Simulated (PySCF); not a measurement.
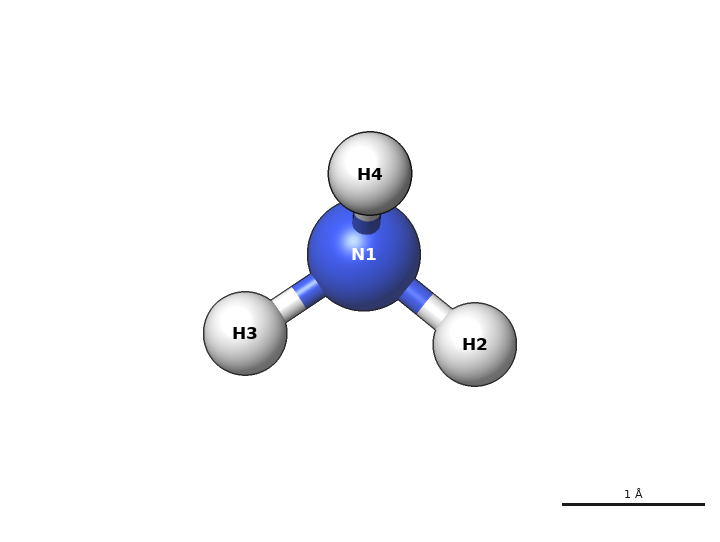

The atoms are numbered. Computed geometry: PBE0-D4/def2-TZVP optimisation. No frequency run is at hand to confirm it as a minimum.

Give these bond angles: H2–N1–H3.

```
   angle  degrees
H2–N1–H3    107.1
```

Run time: a run of the PBE0-D4/def2-TZVP relaxation behind this (4 atoms in its input) took 2.6 s of wall time on 4 threads of Arm Neoverse V1. The host was shared with other jobs, which can slow a run.
